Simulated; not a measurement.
# 4 CH3CH2OH in a periodic box: molecular dynamics, part 2 of 3

Aim: see how the packed molecules move, order and perhaps react. The start is relaxed first. Runs: 20 steps of 0.75 fs under a Langevin thermostat at 1000 K; 20 steps of 0.75 fs under a Langevin thermostat at 1000 K. The molecules were packed at random to 0.717 g/cm³.

DFT r2SCAN+D3(BJ), plane waves, PAW, scalar-relativistic, no spin polarisation. The steps go on from the part before.

## (6) Frames and traces

The trajectory, step by step (energies from step 0); msd is the mean square displacement from the start, the centre of mass held:

| time (fs) | T (K) | potential energy change (meV/atom) | msd H (Å²) | msd O (Å²) | msd C (Å²) |
| --- | --- | --- | --- | --- | --- |
| 0.0 | 972 | 0.0 | 0.000 | 0.000 | 0.000 |
| 0.8 | 979 | 4.0 | 0.001 | 0.000 | 0.000 |
| 1.5 | 939 | 14.5 | 0.003 | 0.000 | 0.000 |
| 2.2 | 821 | 28.5 | 0.006 | 0.001 | 0.001 |
| 3.0 | 710 | 42.1 | 0.010 | 0.001 | 0.001 |
| 3.8 | 629 | 52.9 | 0.014 | 0.002 | 0.002 |
| 4.5 | 609 | 59.4 | 0.019 | 0.003 | 0.003 |
| 5.2 | 638 | 61.7 | 0.023 | 0.004 | 0.004 |
| 6.0 | 659 | 61.7 | 0.028 | 0.005 | 0.004 |
| 6.8 | 590 | 60.9 | 0.032 | 0.007 | 0.005 |
| 7.5 | 614 | 61.0 | 0.036 | 0.008 | 0.006 |
| 8.2 | 634 | 63.1 | 0.040 | 0.009 | 0.007 |
| 9.0 | 581 | 68.0 | 0.044 | 0.011 | 0.008 |
| 9.8 | 542 | 74.5 | 0.048 | 0.012 | 0.010 |
| 10.5 | 546 | 80.0 | 0.052 | 0.013 | 0.011 |
| 11.2 | 555 | 81.9 | 0.056 | 0.014 | 0.012 |
| 12.0 | 579 | 78.1 | 0.059 | 0.015 | 0.013 |
| 12.8 | 666 | 69.5 | 0.063 | 0.016 | 0.015 |
| 13.5 | 774 | 59.9 | 0.066 | 0.017 | 0.016 |
| 14.2 | 845 | 52.6 | 0.070 | 0.018 | 0.017 |
| 15.0 | 838 | 49.5 | 0.076 | 0.019 | 0.018 |

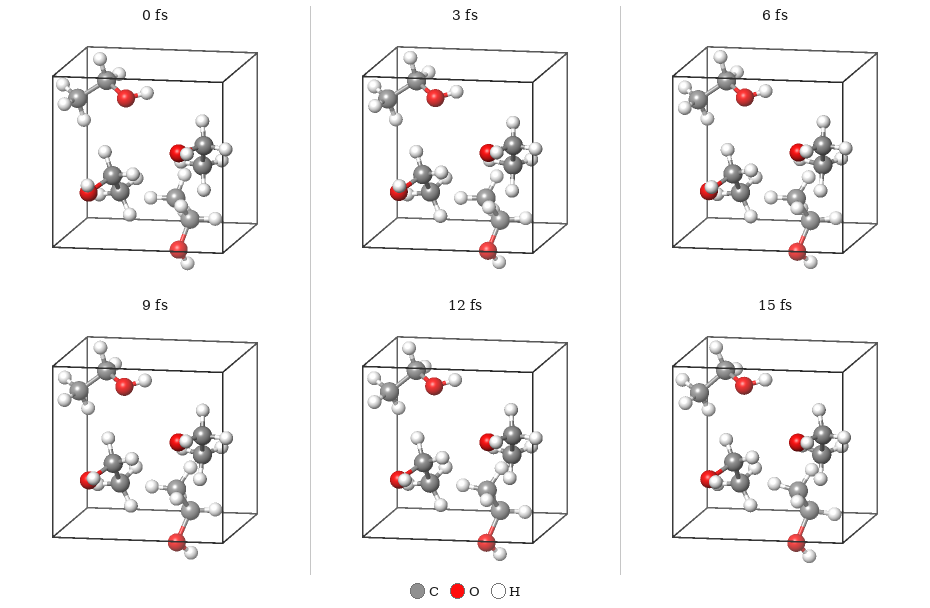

Six frames of the run, seen slightly off an axis. Each atom of the cell is drawn once. Atoms are followed across the cell's faces. Sticks are the contacts of the first frame, kept unless stretched by 40 %.

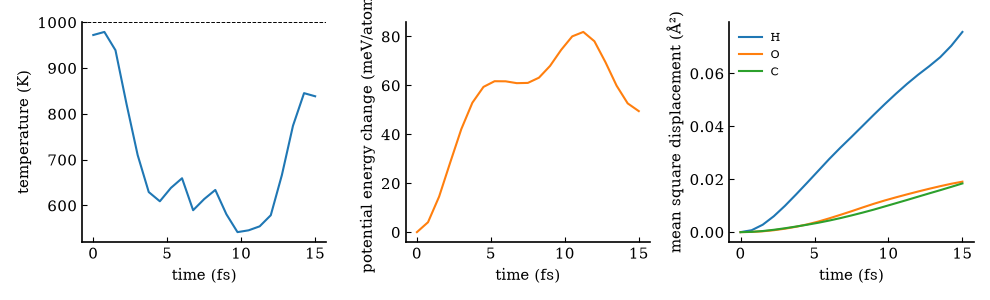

Time series of the run, each on its own scale. The dashed line is the set temperature.

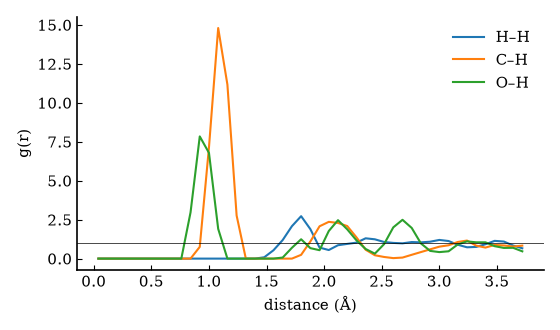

Pair distribution functions over the second half of the run, in bins of 0.08 Å, lightly smoothed, out to 3.8 Å.

First peaks of g(r) (not always the tallest), and, where a minimum follows, the mean number of second-named atoms round a first-named one up to the next minimum:

| pair | peak (Å) | height | minimum (Å) | neighbours |
| --- | --- | --- | --- | --- |
| H–H | 1.80 | 2.7 | 2.04 | 1.7 |
| C–H | 1.08 | 14.8 | 1.32 | 2.5 |
| O–H | 0.92 | 7.8 | 1.16 | 1.0 |

## (7) Positions and forces

Extended XYZ, with forces in eV/Å:

```xyz
36
Lattice="7.529 0.000 0.000 0.000 7.529 0.000 0.000 0.000 7.529" Properties=species:S:1:pos:R:3:forces:R:3 pbc="T T T" time_fs=5.2 T=638 dE=2.2215
C     3.485    4.527    1.500    1.897    0.407   -2.189
C     2.513    4.956    0.364    1.764   -1.015    1.803
O     3.091    4.502   -0.916   -2.656    1.982    1.139
H     2.398    4.931   -1.489    1.096   -1.000   -0.566
H     1.665    4.400    0.724   -1.097   -0.526   -1.016
H     2.199    6.029    0.460    0.834   -0.593   -0.685
H     3.181    4.996    2.400   -0.191   -0.066    1.084
H     3.668    3.443    1.520   -1.032    0.081    0.334
H     4.538    4.808    1.262   -0.622    0.663    0.176
C    -0.335    6.473    3.680   -0.410   -4.166   -1.592
C     0.718    6.682    4.721   -1.072    1.066   -0.748
O     1.825    5.836    4.573    2.053    0.709    0.480
H     2.662    6.363    4.783   -1.666   -0.914   -0.600
H     0.927    7.729    4.672    1.091    0.805   -0.236
H     0.238    6.614    5.661   -0.339   -0.736    1.491
H    -1.194    7.102    3.827   -0.058    0.612   -0.222
H     0.086    6.468    2.609   -0.700    0.458    1.569
H    -0.801    5.360    3.799    1.071    2.330   -0.236
C     6.869    2.753    2.277   -1.237   -1.403   -0.517
C     7.958    2.641    3.277    1.736   -0.129   -1.512
O     8.964    1.782    2.652    0.860    0.238    1.197
H     9.838    2.054    3.017   -0.993   -0.384   -0.426
H     8.453    3.542    3.529    0.420    1.451   -0.115
H     7.611    2.323    4.244   -0.441   -1.008    0.345
H     6.080    3.247    2.825   -0.749    0.129   -0.305
H     6.997    3.231    1.260    0.460   -0.395    1.373
H     6.573    1.662    2.107   -0.034    1.472   -0.064
C     4.247    0.334    5.837   -2.671    1.486   -1.648
C     4.130    1.576    6.681   -1.472   -1.056    2.553
O     4.925    2.554    6.112   -0.609    1.116    0.115
H     4.463    3.381    6.347    0.347    0.104   -0.292
H     2.952    1.811    6.874    2.528   -0.013   -0.980
H     4.451    1.368    7.778   -0.106    0.098   -1.359
H     3.585   -0.383    6.232   -0.249   -1.377    1.058
H     3.632    0.607    4.888    1.627   -0.328    0.725
H     5.220   -0.049    5.640    0.621   -0.098   -0.134
36
Lattice="7.529 0.000 0.000 0.000 7.529 0.000 0.000 0.000 7.529" Properties=species:S:1:pos:R:3:forces:R:3 pbc="T T T" time_fs=9.8 T=542 dE=2.6823
C     3.504    4.553    1.453   -1.004    2.039    0.596
C     2.507    4.956    0.359    0.395   -3.542    1.041
O     3.090    4.468   -0.961   -2.245    1.772    2.357
H     2.464    4.968   -1.516    0.392   -0.757   -0.960
H     1.659    4.301    0.790    0.327    0.784   -1.802
H     2.111    5.975    0.352    0.749    0.096   -0.274
H     3.182    5.116    2.376    0.636   -1.016   -0.630
H     3.631    3.501    1.575   -1.043   -1.013    0.322
H     4.500    4.748    1.208    1.736    1.439   -0.411
C    -0.378    6.433    3.675    1.120    0.822    1.189
C     0.722    6.664    4.720   -2.074    2.275    1.231
O     1.850    5.838    4.592   -2.362   -1.734   -0.733
H     2.600    6.325    4.772    2.454    1.803    0.347
H     0.941    7.770    4.683    0.525   -1.105   -0.107
H     0.207    6.560    5.741    0.837   -0.284   -0.976
H    -1.208    7.110    3.900    0.456    0.304   -0.685
H     0.030    6.411    2.688   -0.025    0.596   -0.789
H    -0.779    5.503    3.855   -0.928   -2.411    0.258
C     6.917    2.749    2.257   -2.298    1.364    2.179
C     7.947    2.656    3.313    2.411    1.181    0.621
O     8.961    1.781    2.706   -1.171   -0.368    0.930
H     9.782    2.177    2.924    1.254    0.293    0.284
H     8.501    3.598    3.643   -0.841   -0.726   -0.804
H     7.485    2.337    4.324    0.651   -0.410   -1.623
H     6.110    3.272    2.848   -0.091   -0.667   -1.056
H     6.969    3.236    1.293    1.012    0.207    0.003
H     6.684    1.721    2.136   -0.913   -0.899   -0.540
C     4.239    0.385    5.771   -1.684   -1.794    0.004
C     4.086    1.563    6.678    2.333   -2.175    0.650
O     4.908    2.519    6.151    0.514    1.341   -0.286
H     4.512    3.352    6.392   -0.141    0.961   -0.078
H     3.066    1.718    6.780   -2.236    1.299   -0.500
H     4.333    1.337    7.719    0.653   -0.295    0.329
H     3.590   -0.392    6.221    0.700   -0.269    0.089
H     3.599    0.655    4.918    0.879   -0.028   -0.634
H     5.232   -0.065    5.504   -0.976    0.917    0.458
36
Lattice="7.529 0.000 0.000 0.000 7.529 0.000 0.000 0.000 7.529" Properties=species:S:1:pos:R:3:forces:R:3 pbc="T T T" time_fs=15.0 T=838 dE=1.7813
C     3.525    4.631    1.392    0.753   -0.114    1.118
C     2.513    4.919    0.372   -1.129   -1.185   -2.947
O     3.074    4.447   -0.981   -0.569    0.364    2.588
H     2.566    4.922   -1.641   -0.493   -0.008   -0.574
H     1.656    4.256    0.674    0.280    0.627   -0.777
H     2.082    5.938    0.164    0.940   -0.649    0.781
H     3.205    5.157    2.289    0.506    0.165    0.261
H     3.496    3.565    1.666   -0.040    0.163   -0.285
H     4.570    4.807    1.109   -0.305    0.534    0.106
C    -0.429    6.397    3.674    1.937   -0.527    1.975
C     0.684    6.677    4.744   -0.198   -1.281    0.448
O     1.862    5.819    4.579    1.000    1.216   -0.057
H     2.676    6.396    4.726   -1.638   -0.908   -0.471
H     1.051    7.694    4.731   -0.280    0.355   -0.093
H     0.259    6.414    5.759    0.296    0.538   -0.889
H    -1.140    7.133    3.944   -0.856    0.946   -0.647
H    -0.013    6.433    2.671   -0.369    0.075   -0.045
H    -0.889    5.452    3.966    0.138   -0.190   -0.600
C     6.900    2.744    2.258   -0.532    0.602    2.332
C     7.948    2.675    3.360    1.047    0.237   -1.585
O     8.925    1.791    2.743    2.583    0.878    1.039
H     9.818    2.262    2.791   -1.864   -1.164   -0.007
H     8.461    3.604    3.688   -0.535   -0.293   -0.398
H     7.466    2.241    4.241    0.266   -0.275    0.033
H     6.103    3.239    2.804   -0.934    0.043   -0.611
H     7.099    3.241    1.327    0.516    0.186   -0.216
H     6.681    1.698    2.131   -0.550   -0.275   -0.530
C     4.216    0.389    5.688   -0.997   -2.450    1.989
C     4.066    1.517    6.692    0.017   -1.112   -0.785
O     4.888    2.508    6.189    1.155    0.815    0.236
H     4.584    3.391    6.431   -0.519   -0.009    0.097
H     3.004    1.765    6.577    0.022    0.382    0.648
H     4.276    1.142    7.722    0.099    0.606   -0.333
H     3.635   -0.479    6.126    0.675    0.551   -0.306
H     3.657    0.681    4.861   -0.629    0.569   -1.949
H     5.173   -0.030    5.382    0.210    0.586    0.452
```

On run 1: Against a set 1000 K the second half averages 652 K, going from 614 to 838 K over that half; 67 meV/atom has gone into potential energy, and a thermostat that acts over some 50 fs has not made it up in 15 fs. Over the second half H atoms stand 0.2 Å (root mean square) from where they began, and the farthest move is 0.5 Å.

## (8) Run 2

20 steps of 0.75 fs under a Langevin thermostat at 1000 K, starting from the last frame of an earlier run, with new velocities. H is given a mass of 2.014 u.

input.yaml

```yaml
crystal:
  lattice:
    - [7.529072, 0.0, 0.0]
    - [0.0, 7.529072, 0.0]
    - [0.0, 0.0, 7.529072]
  atoms:
    - { symbol: C, position: [0.46821502, 0.61502798, 0.18489821] }
    - { symbol: C, position: [0.33379892, 0.65331435, 0.04937935] }
    - { symbol: O, position: [0.40828305, 0.59057969, -0.13023578] }
    - { symbol: H, position: [0.34081606, 0.65368504, -0.21790758] }
    - { symbol: H, position: [0.21999011, 0.56529679, 0.08946489] }
    - { symbol: H, position: [0.27657917, 0.78872044, 0.02173781] }
    - { symbol: H, position: [0.42574799, 0.68495146, 0.30403531] }
    - { symbol: H, position: [0.4643158, 0.47347178, 0.22128642] }
    - { symbol: H, position: [0.60696048, 0.63844718, 0.14726153] }
    - { symbol: C, position: [-0.05700583, 0.84969876, 0.48794331] }
    - { symbol: C, position: [0.0908353, 0.88685616, 0.630092] }
    - { symbol: O, position: [0.24728126, 0.77285763, 0.60816613] }
    - { symbol: H, position: [0.35544625, 0.84944163, 0.6277531] }
    - { symbol: H, position: [0.13961216, 1.02185613, 0.62838673] }
    - { symbol: H, position: [0.03434378, 0.85192606, 0.76490223] }
    - { symbol: H, position: [-0.15146683, 0.94742005, 0.52383321] }
    - { symbol: H, position: [-0.00166785, 0.85447125, 0.3547056] }
    - { symbol: H, position: [-0.11803626, 0.72417876, 0.52680871] }
    - { symbol: C, position: [0.91647404, 0.36443118, 0.29987939] }
    - { symbol: C, position: [1.05560602, 0.35529927, 0.44631269] }
    - { symbol: O, position: [1.18537511, 0.23780873, 0.36427317] }
    - { symbol: H, position: [1.30395124, 0.30040417, 0.37070897] }
    - { symbol: H, position: [1.12376647, 0.47865264, 0.48985779] }
    - { symbol: H, position: [0.99159453, 0.29761399, 0.56330523] }
    - { symbol: H, position: [0.81061054, 0.43014376, 0.37247631] }
    - { symbol: H, position: [0.94285028, 0.43045433, 0.17631963] }
    - { symbol: H, position: [0.88739371, 0.22558093, 0.28298515] }
    - { symbol: C, position: [0.5600157, 0.05164495, 0.7554823] }
    - { symbol: C, position: [0.54009857, 0.20153141, 0.88888665] }
    - { symbol: O, position: [0.64927661, 0.33311763, 0.8219876] }
    - { symbol: H, position: [0.60886352, 0.45040429, 0.85412776] }
    - { symbol: H, position: [0.39904221, 0.23440225, 0.87349388] }
    - { symbol: H, position: [0.5679515, 0.15171105, 1.02564444] }
    - { symbol: H, position: [0.4827869, -0.06359958, 0.81369489] }
    - { symbol: H, position: [0.48577285, 0.09041997, 0.64556752] }
    - { symbol: H, position: [0.6870182, -0.00404647, 0.7147973] }
basis:
  ecutwfc: 500.0
kpoints:
  mp_grid: { grid: [1, 1, 1] }
hamiltonian:
  xc: r2scan
  dispersion: d3bj
scf:
  occupations: { method: fermi_dirac, width: 0.02 }
  lower_state_search: "off"
md:
  timestep: 0.75
  n_steps: 20
  ensemble: nvt_langevin
  temperature: 1000.0
  initial_velocities: maxwell_boltzmann
  seed: 585168
  friction: 0.02
  masses: [{ species: H, mass: 2.014 }]
```

Launch:

```bash
$ dft run input.yaml --threads 1 --pin off --max-ram 3072MiB --backend cpu --events-out ev --progress --plain --runs-dir out
```

What it wrote, shortened:

```text
Warning: md: disabling space-group detection — thermal motion breaks the input geometry's symmetry, so no spatial operation reduces the k-mesh or symmetrises the density; time reversal is kept, so that k and −k are solved as one point where they differ and the mesh holds both, and exact [...]
Warning: the engine holds no damping parameters fitted to this dispersion correction and functional, so the run takes those fitted to r2scan beside the three-body term, which d3bj leaves out (hamiltonian.dispersion, under Limitations)
Warning: RAYON_NUM_THREADS=1 ignored (pool sized by the plan → 1); use --threads N
[...]
Pseudopotentials: kind: paw
[...]
Bands: 76, of which v1, the nominal top of the filled ones, is band 40 counted from 1 (39 counted from 0)
Symmetry: 1 space group operations
k-points: 1
[...]
SCF iter   1: F=-4671.821675 eV  HF=-4672.480612 eV  |F-HF|=6.59e-1  |Δ(HF+E_count)|=         —  Δρ=6.25e-3  dr2=1.70e-1  dr2_τ=2.22e0  ethr=1.77e-3  ⟨swp⟩=6.0  Hψ=367  notcnv=0  defer=8
[...]
md step     0: t =     0.00 fs  T =   972.2 K  F+E_penalty+E_count = -4671.90417939 eV  E_kin = 4.524100 eV  (9 SCF iters)
[...]
md step     1: t =     0.75 fs  T =   972.4 K  F+E_penalty+E_count = -4671.92266540 eV  E_kin = 4.524879 eV  (8 SCF iters)
[...]
md step     2: t =     1.50 fs  T =   902.4 K  F+E_penalty+E_count = -4671.75577142 eV  E_kin = 4.198985 eV  (8 SCF iters)
[...]
```

## (9) More of the same log: dynamics from the last frame of the run before

Output, continued, shortened:

```text
[...]
md step     3: t =     2.25 fs  T =   840.6 K  F+E_penalty+E_count = -4671.51243905 eV  E_kin = 3.911594 eV  (8 SCF iters)
[...]
md step     7: t =     5.25 fs  T =   876.2 K  F+E_penalty+E_count = -4671.48380485 eV  E_kin = 4.077473 eV  (6 SCF iters)
[...]
md step    11: t =     8.25 fs  T =   792.4 K  F+E_penalty+E_count = -4670.96533031 eV  E_kin = 3.687538 eV  (6 SCF iters)
[...]
  atom   3  O     -0.07180951    -1.25523509    -4.18368984
  atom   4  H      0.27184202     0.42544978     0.51833363
  atom   5  H      1.99002543     0.04422609    -0.06429560
  atom   6  H     -0.53521470    -0.50107477    -0.68243923
  atom   7  H     -0.18167692    -0.19596917     0.26808256
  atom   8  H     -0.32369136     1.21030835     0.02548605
[...]
--- MD trajectory: 20 steps, t = 0.0 → 15.0 fs ---
  final state: T = 913.0 K   F+E_penalty+E_count = -4670.95315346 eV   E_kin = 4.248736 eV
```

Wall time 12 min (1 thread of Arm Neoverse V2, shared host); peak memory 1.4 GiB.

## (10) What the atoms did

The trajectory, step by step (energies from step 0); msd is the mean square displacement from the start, the centre of mass held:

| time (fs) | T (K) | potential energy change (meV/atom) | msd H (Å²) | msd O (Å²) | msd C (Å²) |
| --- | --- | --- | --- | --- | --- |
| 0.0 | 972 | 0.0 | 0.000 | 0.000 | 0.000 |
| 0.8 | 972 | -0.5 | 0.001 | 0.000 | 0.000 |
| 1.5 | 902 | 4.1 | 0.003 | 0.000 | 0.000 |
| 2.2 | 841 | 10.9 | 0.005 | 0.001 | 0.001 |
| 3.0 | 808 | 15.8 | 0.009 | 0.002 | 0.002 |
| 3.8 | 832 | 16.7 | 0.013 | 0.003 | 0.003 |
| 4.5 | 772 | 14.2 | 0.017 | 0.004 | 0.004 |
| 5.2 | 876 | 11.7 | 0.022 | 0.005 | 0.005 |
| 6.0 | 888 | 12.5 | 0.028 | 0.006 | 0.006 |
| 6.8 | 880 | 15.7 | 0.034 | 0.007 | 0.007 |
| 7.5 | 845 | 20.3 | 0.042 | 0.009 | 0.009 |
| 8.2 | 792 | 26.1 | 0.049 | 0.011 | 0.010 |
| 9.0 | 737 | 32.1 | 0.057 | 0.013 | 0.011 |
| 9.8 | 684 | 37.5 | 0.064 | 0.015 | 0.011 |
| 10.5 | 651 | 40.7 | 0.071 | 0.017 | 0.012 |
| 11.2 | 711 | 40.4 | 0.078 | 0.019 | 0.013 |
| 12.0 | 743 | 37.2 | 0.083 | 0.021 | 0.013 |
| 12.8 | 819 | 32.6 | 0.089 | 0.024 | 0.014 |
| 13.5 | 808 | 28.0 | 0.094 | 0.027 | 0.015 |
| 14.2 | 854 | 25.6 | 0.099 | 0.031 | 0.016 |
| 15.0 | 913 | 26.4 | 0.105 | 0.034 | 0.016 |

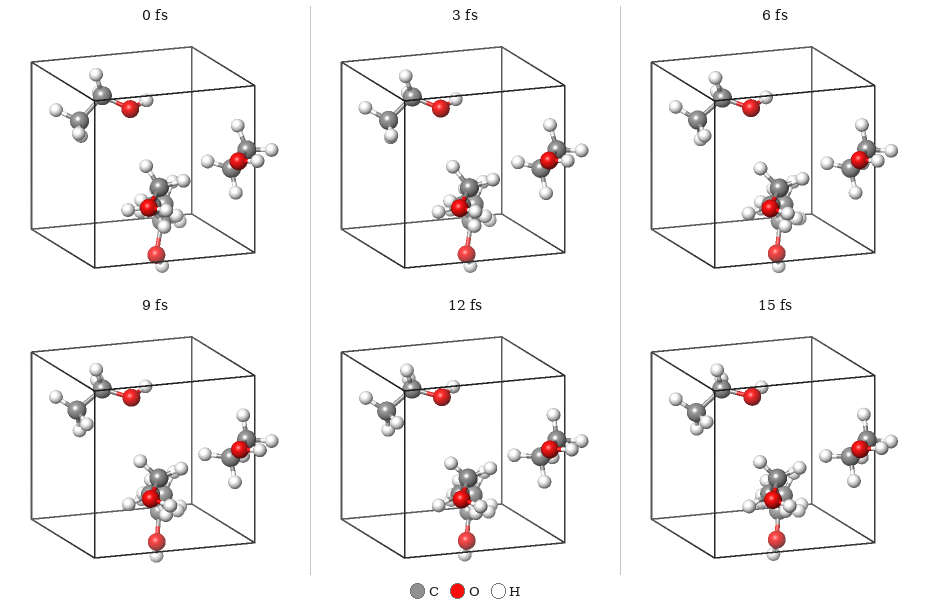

Six frames of the run, seen slightly off an axis. Each atom of the cell is drawn once. Atoms are followed across the cell's faces. Sticks are the contacts of the first frame, kept unless stretched by 40 %.

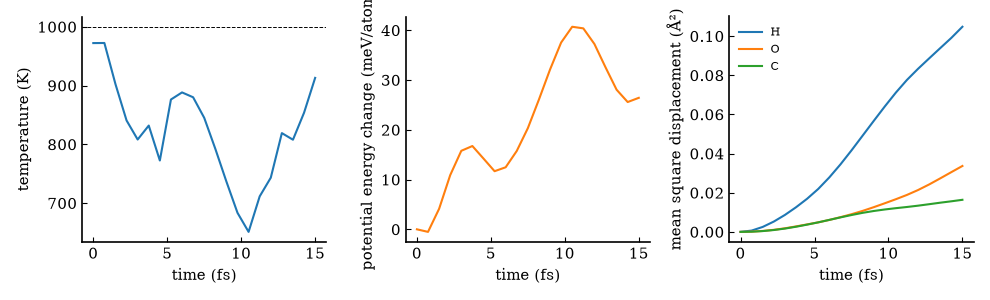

Traces against time; each panel has its own scale. The dashed line is the set temperature.

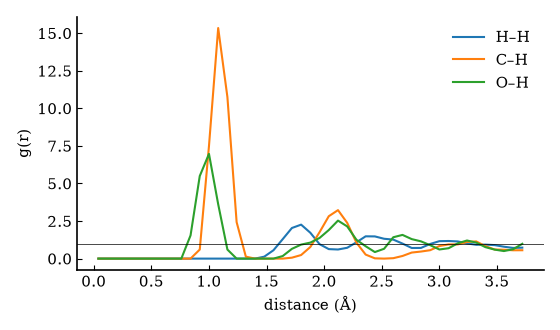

Pair distribution functions over the second half of the run, in bins of 0.08 Å, lightly smoothed, out to 3.8 Å.

First peaks of g(r) (not always the tallest), and, where a minimum follows, the mean number of second-named atoms round a first-named one up to the next minimum:

| pair | peak (Å) | height | minimum (Å) | neighbours |
| --- | --- | --- | --- | --- |
| H–H | 1.80 | 2.3 | 2.12 | 1.8 |
| C–H | 1.08 | 15.3 | 1.40 | 2.5 |
| O–H | 1.00 | 7.0 | 1.24 | 1.0 |

(Part 2 of 3 ends here.)
